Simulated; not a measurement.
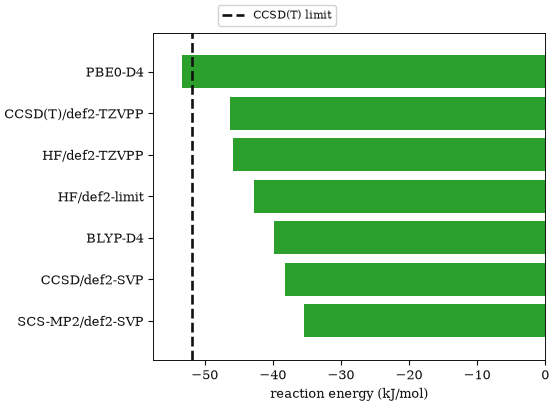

Electronic reaction energy of CH₃F₃Sn ([CH3][Sn]([F])([F])[F]) + HBr (Br) → CH₃BrF₂Sn ([CH3][Sn]([F])([F])[Br]) + HF (F) (SMILES in brackets) at several levels (functionals in def2-TZVPP unless a basis is named), isolated molecules at PBE0-D4 triple-zeta geometries, minima by their frequencies, no zero-point or thermal terms. The line is frozen-core CCSD(T) at the basis limit (MP2 extrapolated from triple and quadruple zeta, plus CCSD(T) less MP2 in a smaller set). The distance of CCSD(T)/def2-TZVPP, CCSD/def2-SVP and SCS-MP2/def2-SVP to the limit includes basis error. Core potentials past Kr. The limit lies 5.7 kJ/mol from CCSD(T)/def2-TZVPP, so the line itself is uncertain by a part of that.

> Which level comes closest to the line (CCSD(T) limit), and which misses most?

Closest PBE0-D4 (−53.3 kJ/mol), against −51.9 kJ/mol; farthest SCS-MP2/def2-SVP (−35.3 kJ/mol).

> Give the values.

```csv
level,kJ/mol,less CCSD(T) limit
PBE0-D4,−53.3,−1.3
CCSD(T)/def2-TZVPP,−46.2,5.7
HF/def2-TZVPP,−45.8,6.1
HF/def2-limit,−42.7,9.2
BLYP-D4,−39.8,12.1
CCSD/def2-SVP,−38.2,13.7
SCS-MP2/def2-SVP,−35.3,16.6
CCSD(T) limit,−51.9,0.0
```

Note: no scalar relativity up to krypton; outer-core shells are correlated without core-valence functions, which makes the correlated values less sure; spin-orbit coupling is left out, and with Sn it can shift these values.
